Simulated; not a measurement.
## Geometry relaxation of CH$_{6}$BGe (part 1 of 2)

System: CH$_{6}$BGe, multiplicity 2.
Method: wB97X-V/def2-SVP, UKS.

Figures and captions count atoms from 1; the log counts them from 0 in places.

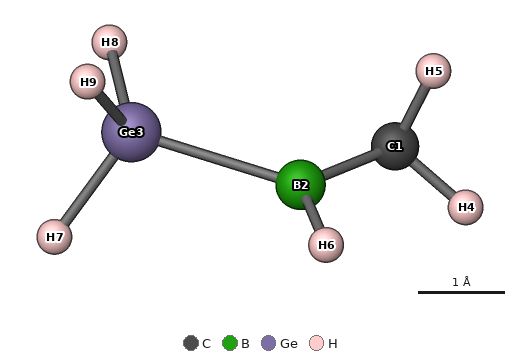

Figure 1. The input geometry (ball-and-stick view, seen at a tilt; atoms are numbered from 1 in the order of the input). Sticks mark near contacts. Bond lengths as drawn: B–C 1.55 Å, B–Ge 2.07 Å, B–H 1.20 Å, C–H 1.09 to 1.11 Å and Ge–H 1.54 Å.

Input file:
```yaml
crystal:
  periodic: [false, false, false]
  atoms:
    - {symbol: C, position_ang: [-1.211300, 0.848000, -0.579700]}
    - {symbol: B, position_ang: [-0.013900, -0.123000, -0.719700]}
    - {symbol: Ge, position_ang: [1.111300, -0.784600, 0.881600]}
    - {symbol: H, position_ang: [-1.972600, 0.748500, -1.357000]}
    - {symbol: H, position_ang: [-0.747300, 1.837300, -0.749600]}
    - {symbol: H, position_ang: [0.326000, -0.481700, -1.813000]}
    - {symbol: H, position_ang: [0.918400, -2.307400, 1.048300]}
    - {symbol: H, position_ang: [0.729200, -0.128900, 2.224000]}
    - {symbol: H, position_ang: [2.620500, -0.558300, 0.662100]}
basis:
  gaussian: {orbitals: def2-SVP}
magnetization: {spin_polarized: true, initial_magnetization: 1}
hamiltonian: {xc: {name: wB97X-V}}
relax: {}
```

Run as:
```bash
dft run job.yaml --threads 1 --pin off --max-ram 3480MiB --events-out events.jsonl --progress --plain --runs-dir runs
```

What the program printed:
```
The last accepted step is kept in runs//last_step.txt (removed where the run ends without a failure and the disk answers)
Functional definition: wB97X-V
  name "wB97X-V"
  parameter omega = 0.3/bohr
  parameter cx = 0.167
  parameter cx1 = 0.603
  parameter cx2 = 1.194
  parameter css0 = 0.556
  parameter css1 = -0.257
  parameter cos0 = 1.219
  parameter cos1 = -1.850
  parameter b = 6.0
  parameter c = 0.01
  exchange = spin_sum(e_x_unif_sr(omega)*poly(b97_u_x, 1 - cx, cx1, cx2)) + cx*exact_x_sr(omega) + exact_x_lr(omega)
  correlation = spin_sum(e_c_pw_same_spin*poly(b97_u_same, css0, css1))
      + integral(e_c_pw_opposite_spin*poly(b97_u_opposite, cos0, cos1)) + vv10(b, c)
998 factors; integrals over basis functions are off by at most 4.3e-4 eV
300 factors; integrals over basis functions are off by at most 5.2e-7 eV
mean field evaluation 1: about -58309.8124 eV, gradient 2.1e1 eV
mean field evaluation 2: about -58310.9726 eV, gradient 1.7e1 eV
mean field evaluation 4: about -58312.2862 eV, gradient 1.3e0 eV
mean field evaluation 8: about -58312.3320 eV, gradient 8.1e-2 eV
mean field evaluation 16: about -58312.3323 eV, gradient 2.0e-4 eV
mean field -58312.33234121 eV, -2142.9386880211 hartree, gradient 1.7e-5 eV, S^2 0.754933; 0 other end points of the search recorded, 0 dependent functions left out
the calculation of the forces begins
reference -58312.33233951 eV, -2142.9386879587 hartree; 25, 24 occupied and 65, 66 virtual orbitals, 998 factors
relax step   1: F+E_penalty+E_count = -58312.33234121 eV  Δ(F+E_penalty+E_count) = +0.000e0 eV  max|allowed force component| = 1.656e0 eV/Å  Δτ_max = 0.0000 Å  (32 SCF iters, accepted)
these checks for a lower state are left out or cut short: starts, cluster_reference, orbital_swaps, neighbouring_geometries, increment
998 factors; integrals over basis functions are off by at most 4.7e-4 eV
300 factors; integrals over basis functions are off by at most 5.0e-7 eV
mean field -58312.62828979 eV, -2142.9495639307 hartree, gradient 1.7e-5 eV, S^2 0.757104; 0 other end points of the search recorded, 0 dependent functions left out
[... from here on the field's lines of each further geometry are left out, up to the last ...]
relax step   2: F+E_penalty+E_count = -58312.62828979 eV  Δ(F+E_penalty+E_count) = -2.959e-1 eV  max|allowed force component| = 1.437e0 eV/Å  Δτ_max = 0.1940 Å  (36 SCF iters, accepted)
relax step   3: F+E_penalty+E_count = -58312.76908107 eV  Δ(F+E_penalty+E_count) = -1.408e-1 eV  max|allowed force component| = 2.020e0 eV/Å  Δτ_max = 0.1948 Å  (35 SCF iters, accepted)
relax step   4: F+E_penalty+E_count = -58312.93428951 eV  Δ(F+E_penalty+E_count) = -1.652e-1 eV  max|allowed force component| = 1.228e0 eV/Å  Δτ_max = 0.1998 Å  (36 SCF iters, accepted)
relax step   5: F+E_penalty+E_count = -58312.89173788 eV  Δ(F+E_penalty+E_count) = +4.255e-2 eV  max|allowed force component| = 1.077e0 eV/Å  Δτ_max = 0.1930 Å  (37 SCF iters, rejected (line search))
relax step   6: F+E_penalty+E_count = -58312.98167163 eV  Δ(F+E_penalty+E_count) = -4.738e-2 eV  max|allowed force component| = 5.407e-1 eV/Å  Δτ_max = 0.0965 Å  (39 SCF iters, accepted)
relax step   7: F+E_penalty+E_count = -58312.99279817 eV  Δ(F+E_penalty+E_count) = -1.113e-2 eV  max|allowed force component| = 3.030e-1 eV/Å  Δτ_max = 0.0999 Å  (39 SCF iters, accepted)
relax step   8: F+E_penalty+E_count = -58312.99485497 eV  Δ(F+E_penalty+E_count) = -2.057e-3 eV  max|allowed force component| = 2.628e-1 eV/Å  Δτ_max = 0.0554 Å  (37 SCF iters, accepted)
relax step   9: F+E_penalty+E_count = -58312.99567637 eV  Δ(F+E_penalty+E_count) = -8.214e-4 eV  max|allowed force component| = 8.013e-2 eV/Å  Δτ_max = 0.1115 Å  (38 SCF iters, accepted)
relax step  10: F+E_penalty+E_count = -58312.99816423 eV  Δ(F+E_penalty+E_count) = -2.488e-3 eV  max|allowed force component| = 1.008e-1 eV/Å  Δτ_max = 0.1223 Å  (37 SCF iters, accepted)
relax step  11: F+E_penalty+E_count = -58312.99908413 eV  Δ(F+E_penalty+E_count) = -9.199e-4 eV  max|allowed force component| = 4.833e-2 eV/Å  Δτ_max = 0.0560 Å  (38 SCF iters, accepted)
relax step  12: F+E_penalty+E_count = -58312.99969056 eV  Δ(F+E_penalty+E_count) = -6.064e-4 eV  max|allowed force component| = 9.388e-3 eV/Å  Δτ_max = 0.0306 Å  (37 SCF iters, accepted)
relax step  13: F+E_penalty+E_count = -58313.00004888 eV  Δ(F+E_penalty+E_count) = -3.583e-4 eV  max|allowed force component| = 3.008e-2 eV/Å  Δτ_max = 0.0333 Å  (37 SCF iters, accepted)
relax step  14: F+E_penalty+E_count = -58312.99986576 eV  Δ(F+E_penalty+E_count) = +1.831e-4 eV  max|allowed force component| = 8.681e-2 eV/Å  Δτ_max = 0.0674 Å  (36 SCF iters, rejected (line search))
relax step  15: F+E_penalty+E_count = -58313.00041935 eV  Δ(F+E_penalty+E_count) = -3.705e-4 eV  max|allowed force component| = 2.618e-2 eV/Å  Δτ_max = 0.0327 Å  (37 SCF iters, accepted)
relax step  16: F+E_penalty+E_count = -58313.00061927 eV  Δ(F+E_penalty+E_count) = -1.999e-4 eV  max|allowed force component| = 4.177e-2 eV/Å  Δτ_max = 0.0391 Å  (37 SCF iters, accepted)
relax step  17: F+E_penalty+E_count = -58313.00072435 eV  Δ(F+E_penalty+E_count) = -1.051e-4 eV  max|allowed force component| = 3.494e-2 eV/Å  Δτ_max = 0.0112 Å  (32 SCF iters, accepted)
relax step  18: F+E_penalty+E_count = -58313.00088352 eV  Δ(F+E_penalty+E_count) = -1.592e-4 eV  max|allowed force component| = 1.015e-2 eV/Å  Δτ_max = 0.0236 Å  (39 SCF iters, accepted)
relax step  19: F+E_penalty+E_count = -58313.00086784 eV  Δ(F+E_penalty+E_count) = +1.568e-5 eV  max|allowed force component| = 1.607e-2 eV/Å  Δτ_max = 0.0139 Å  (32 SCF iters, rejected (line search))
the calculation of the forces begins
reference -58313.00090262 eV, -2142.9632571996 hartree; 25, 24 occupied and 65, 66 virtual orbitals, 998 factors
relax step  20: F+E_penalty+E_count = -58313.00090429 eV  Δ(F+E_penalty+E_count) = -2.077e-5 eV  max|allowed force component| = 4.209e-3 eV/Å  Δτ_max = 0.0069 Å  (31 SCF iters, accepted)
998 factors; integrals over basis functions are off by at most 5.9e-4 eV
300 factors; integrals over basis functions are off by at most 5.1e-7 eV
mean field evaluation 160: about -58312.9997 eV, gradient 1.3e-1 eV
```

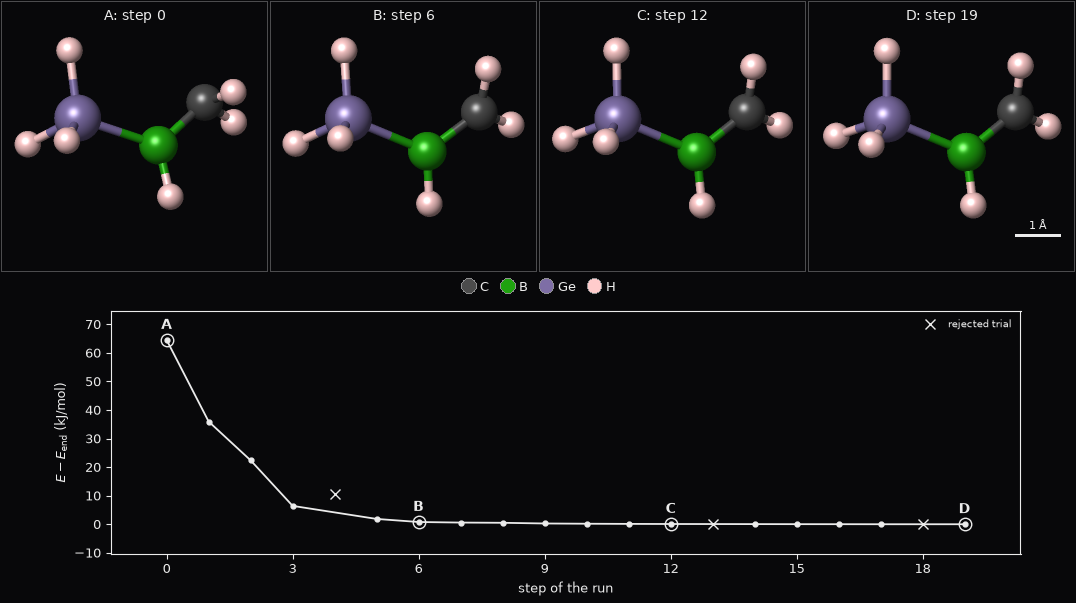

Figure 2. Frames of the relaxation (ball-and-stick view, seen at a tilt) above the curves, on which the letters mark them (the first geometry is step 0 here and step 1 in the log).

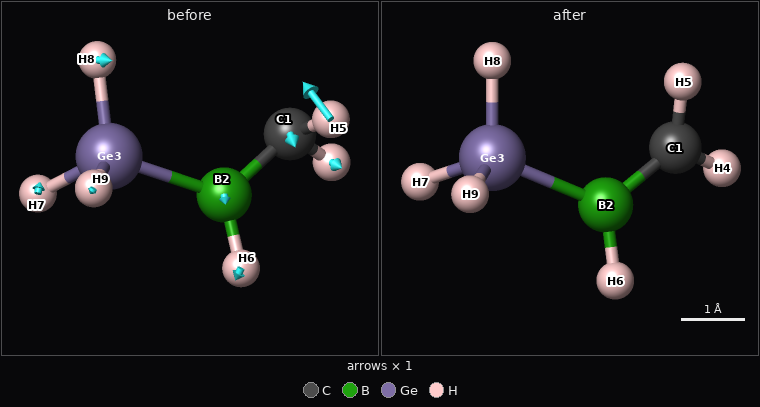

Figure 3. Before (left) and after (right) the relaxation, at one scale (ball-and-stick view, seen at a tilt). The teal arrows give the displacements, at true length. The energy falls by 64.5 kJ/mol in 19 geometry steps. The largest force component goes from 1.7 to 0.0042 eV/Å. The line search rejected the trial steps at points 4, 13, 18 (counted from 0) and went back. The atom that moves furthest after the best rigid fit is H5 (0.84 Å). By element the largest moves are H 0.84 Å, C 0.28 Å, B 0.17 Å, Ge 0.06 Å. Distances before and after: C1–B2 1.548 → 1.522 Å, B2–H6 1.200 → 1.213 Å, C1–H5 1.106 → 1.098 Å, C1–H4 1.093 → 1.099 Å. Among the angles that change: B2–C1–H5 102.9° → 123.4°, H4–C1–H5 105.3° → 113.9°, B2–C1–H4 114.7° → 122.6°. (Atoms are counted from 1 in the order of the input.)

```
mean field -58313.00090429 eV, -2142.9632572609 hartree, gradient 2.4e-5 eV, S^2 0.755805; 1 other end points of the search recorded, 0 dependent functions left out
the calculation of the forces begins
reference -58313.00090262 eV, -2142.9632571996 hartree; 25, 24 occupied and 65, 66 virtual orbitals, 998 factors
Total energy: -58313.00090262 eV, -2142.9632571996 hartree
Atom 0 at    -1.039519     0.870975    -0.796562 Å, force    -0.000360    -0.002588    -0.001730 eV/Å
Atom 1 at     0.070988    -0.168381    -0.855146 Å, force     0.004209     0.003650     0.002621 eV/Å
Atom 2 at     1.123607    -0.741121     0.833262 Å, force    -0.001770    -0.001939    -0.000740 eV/Å
Atom 3 at    -1.871786     0.889649    -1.514028 Å, force    -0.000445    -0.000391    -0.000320 eV/Å
Atom 4 at    -1.099048     1.650209    -0.024685 Å, force    -0.000084     0.001852     0.002556 eV/Å
Atom 5 at     0.332550    -0.707117    -1.910016 Å, force    -0.000544    -0.002025    -0.001414 eV/Å
Atom 6 at     0.796164    -2.201901     1.201143 Å, force     0.000048     0.000375     0.000095 eV/Å
Atom 7 at     0.801587     0.127835     2.066273 Å, force    -0.000277     0.000756    -0.000126 eV/Å
Atom 8 at     2.645757    -0.670248     0.596759 Å, force    -0.000777     0.000311    -0.000944 eV/Å
Dipole moment:    -0.258637     0.205619    -0.125251 e Å
```

Trajectory as extended XYZ (Å, eV, eV/Å), 20 frames, from step=1 to step=20:
```
9
Properties=species:S:1:pos:R:3:forces:R:3 step=1 energy=-58312.33234
C    -1.2113    0.8480   -0.5797    1.3942  -0.4617  -1.6557
B    -0.0139   -0.1230   -0.7197   -0.5020   0.2367   1.0107
Ge    1.1113   -0.7846    0.8816    0.1224  -0.0656   0.1970
H    -1.9726    0.7485   -1.3570   -0.8381  -0.0791   0.2696
H    -0.7473    1.8373   -0.7496   -0.1367   0.4431   0.6801
H     0.3260   -0.4817   -1.8130   -0.0197  -0.1098  -0.4042
H     0.9184   -2.3074    1.0483   -0.0191   0.0258  -0.0281
H     0.7292   -0.1289    2.2240    0.0043  -0.0011  -0.0482
H     2.6205   -0.5583    0.6621   -0.0053   0.0117  -0.0211
9
Properties=species:S:1:pos:R:3:forces:R:3 step=2 energy=-58312.62829
C    -1.1650    0.8290   -0.7141    0.9519   1.4220  -0.7231
B     0.0127   -0.1594   -0.7374   -0.5049   0.3164   0.0861
Ge    1.1287   -0.7862    0.8958   -0.0304   0.0762  -0.0115
H    -2.0511    0.7893   -1.3876    0.3014  -0.1195   0.4365
H    -0.7957    1.9194   -0.5806   -0.7262  -1.4366   0.2847
H     0.3373   -0.5707   -1.8311    0.0047  -0.2667  -0.0541
H     0.9161   -2.3046    1.0652    0.0055   0.0185   0.0013
H     0.7418   -0.1070    2.2231    0.0059  -0.0022  -0.0184
H     2.6356   -0.5599    0.6638   -0.0078  -0.0080  -0.0015
9
Properties=species:S:1:pos:R:3:forces:R:3 step=3 energy=-58312.76908
C    -1.0952    0.8574   -0.8274    0.5342   1.9932   0.6345
B     0.0358   -0.1664   -0.7757   -0.4053   0.1446  -0.4033
Ge    1.1244   -0.7670    0.8879   -0.0363   0.0617  -0.0651
H    -2.0566    0.8085   -1.3919    0.6176  -0.0766   0.2307
H    -0.8617    1.9325   -0.3978   -0.6638  -2.0195  -0.5697
H     0.3313   -0.6915   -1.8403   -0.0375  -0.1692   0.1911
H     0.9096   -2.2839    1.0686   -0.0063   0.0204  -0.0024
H     0.7389   -0.0849    2.2131   -0.0101   0.0343  -0.0189
H     2.6337   -0.5549    0.6605    0.0076   0.0111   0.0032
9
Properties=species:S:1:pos:R:3:forces:R:3 step=4 energy=-58312.93429
C    -1.0442    0.8953   -0.8234    0.1745   1.2279   0.3184
B     0.0116   -0.1750   -0.7820    0.1472  -0.4343  -0.1879
Ge    1.1353   -0.7463    0.8723   -0.1559  -0.0170  -0.1180
H    -1.9433    0.8612   -1.4598    0.0888  -0.0232   0.1294
H    -0.8769    1.8833   -0.3041   -0.3430  -0.8255  -0.3131
H     0.1897   -0.8264   -1.7996    0.0398   0.0015   0.1242
H     0.9555   -2.2733    1.0154    0.0624   0.0368   0.0531
H     0.6918   -0.0994    2.1973    0.0232   0.0356   0.0078
H     2.6408   -0.4694    0.6809   -0.0370  -0.0018  -0.0140
```

Timing: the run behind this (9 atoms in its input) took 5.7 min of wall time on one thread of Arm Neoverse V1. The host was shared, and the program was a development build.
